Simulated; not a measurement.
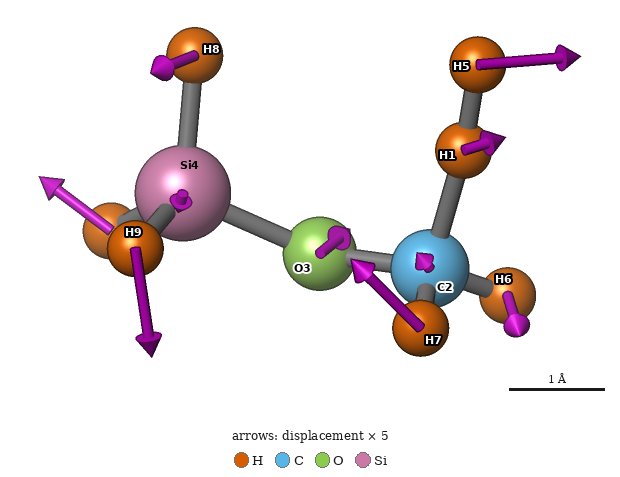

A constrained relaxation of CH7OSi (multiplicity 2). The starting structure is drawn; purple arrows show the displacements, magnified 5 times. The two geometries are superimposed by the best rigid fit.

Style: ball-and-stick. Shown at a tilt.

The reaction that was planned forms H1–H5 and breaks H1–C2 (atoms numbered from 1 in input order).

Method: UKS PBE0-D4/def2-SVP. Set-up: held fixed: the distance between atoms 1 (H) and 5 (H), the distance between atoms 1 (H) and 2 (C), counting from 1; force threshold 0.04 eV/Å; at most 150 steps.

Question: Which element moves most?

Answer: Hydrogen: up to 0.25 Å, against 0.13 Å for oxygen.

Question: What happened in the run?

Answer: The largest move after the best rigid fit is that of an H atom, 0.25 Å. By element the largest moves are H 0.25 Å, O 0.13 Å, Si 0.06 Å, C 0.05 Å. Some distances before and after: O–Si 1.629 → 1.678 Å, H–Si 1.453 → 1.486 Å, H–Si 1.465 → 1.496 Å, C–H 1.087 → 1.099 Å. Among the angles between lasting bonds that change: O–Si–H 98.6° → 106.0°, C–O–Si 132.1° → 125.3°, H–Si–H 114.3° → 110.6°. After 6 geometry steps the energy has fallen by 0.141 eV. The largest force component goes from 1.5 to 0.018 eV/Å.

Cost: the PBE0-D4/def2-SVP run behind this (10 atoms in its input) took 9 s on 4 threads of Arm Neoverse V1. The command was `dft run in.yaml --threads 4 --pin off --events-out ev --progress --plain --max-ram 9574MiB`. The host was shared, so the time is rough. The program was a development build.
